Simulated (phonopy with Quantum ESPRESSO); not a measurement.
# How the atoms of C vibrate

Two layers of C. The arrows show how the atoms move in three of the vibrations at the zone centre; half a period later all arrows turn round. Modes computed with PBEsol in Quantum ESPRESSO and phonopy by finite displacements in a 1 × 1 × 1 supercell.

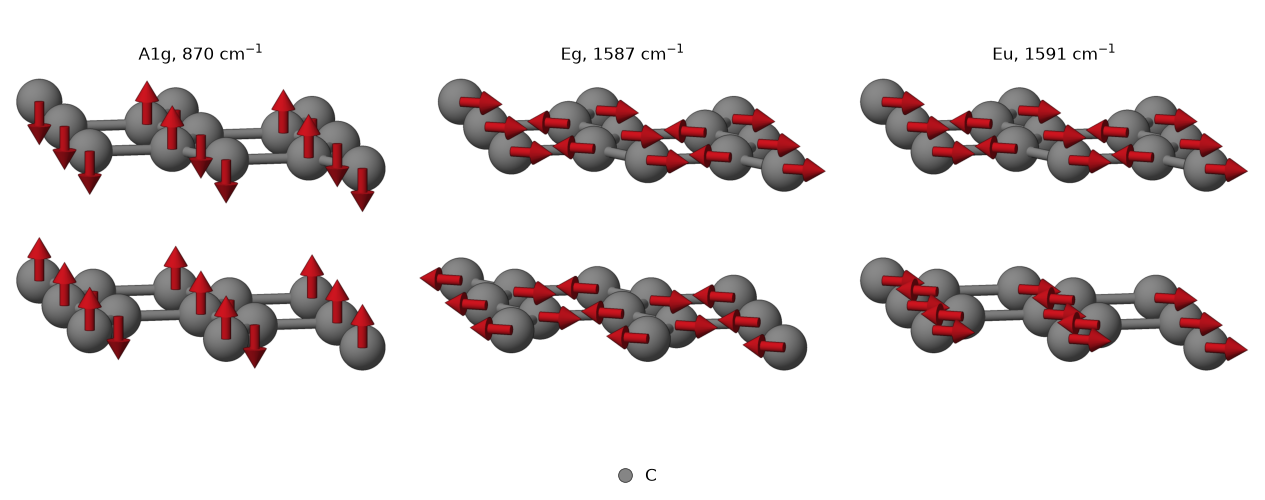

- The A1g mode at 870 cm⁻¹.
- The Eg mode at 1587 cm⁻¹ is twofold, so the motion can also point elsewhere.
- The Eu mode at 1591 cm⁻¹ is twofold, so the motion can also point elsewhere.

Measured cost: 27 s on 8 threads of Arm Neoverse V2, shared host (Quantum ESPRESSO, forces on displaced supercells, PBEsol+D2, C, 4 atoms, k-mesh 15×15×1, supercell 1×1×1).

[This study's Quantum ESPRESSO runs used version 7.5.]
